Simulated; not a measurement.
# Bands of antimonene 5 layers along high-symmetry lines in an electric field

Antimonene 5 layers, a = 4.066 Å in the plane. Computed with PBE (a plane-wave cutoff of 420 eV and 12 × 12 × 1 k-points). The field stands at right angles to the layer. Each panel has its zero at its own valence-band top.

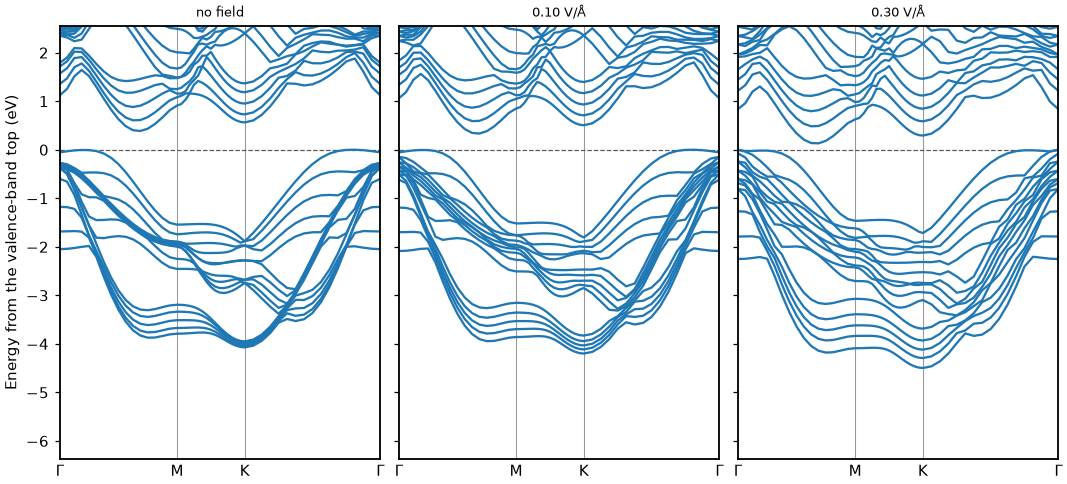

```
   field  gap on the path (eV)  smallest vertical gap (eV)                                     valence top                               conduction bottom
no field                  0.39                        0.93  between Γ and K (about 19 % of the way from Γ)  between M and Γ (about 31 % of the way from M)
0.10 V/Å                  0.33                        0.85  between Γ and K (about 19 % of the way from Γ)  between M and Γ (about 31 % of the way from M)
0.30 V/Å                  0.13                        0.61                                               Γ  between M and Γ (about 31 % of the way from M)
```

The gap on this path is largest with no field, 0.39 eV, and smallest with 0.30 V/Å, 0.13 eV. Spin–orbit coupling is left out.

Wall times of the underlying runs (PBE-D3(BJ), Sb, 10 atoms, k-mesh 12×12×1, cutoff 420 eV), all on 4 threads of Arm Neoverse V2, shared host:

| run | runs | wall time |
| --- | --- | --- |
| SCF, bands and DOS | 1 | 81 s |
| SCF and bands | 2 | 84 to 87 s each |
